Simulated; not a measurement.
```xyz
5
charge -1, multiplicity 1
N     0.2938   -1.0821    0.7074
Al   -0.2409    0.2262   -0.2881
H     1.1177   -0.9401    1.2885
H    -1.5523    0.0569   -1.2381
H     0.3817    1.7391   -0.4697
```

Work out the structure from the coordinates.

It has 5 atoms: 1 aluminium, 3 hydrogen and 1 nitrogen (AlH3N(-)). The point group is Cs. All atoms lie on one plane. Coordination: 1 N bent; 1 Al trigonal planar.

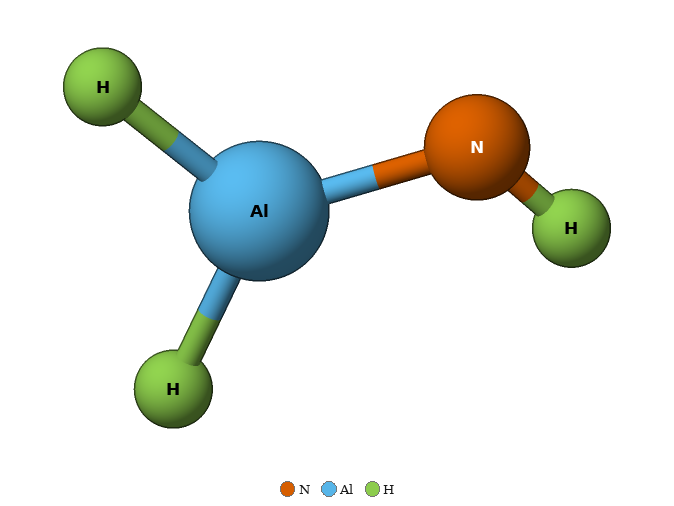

The picture comes from a calculation with the program.

The PBE0-D4/def2-TZVPPD run behind this (5 atoms in its input) took 1 s (wall time) on 2 threads of Arm Neoverse V2. The host was shared with other jobs. The program was a development build.
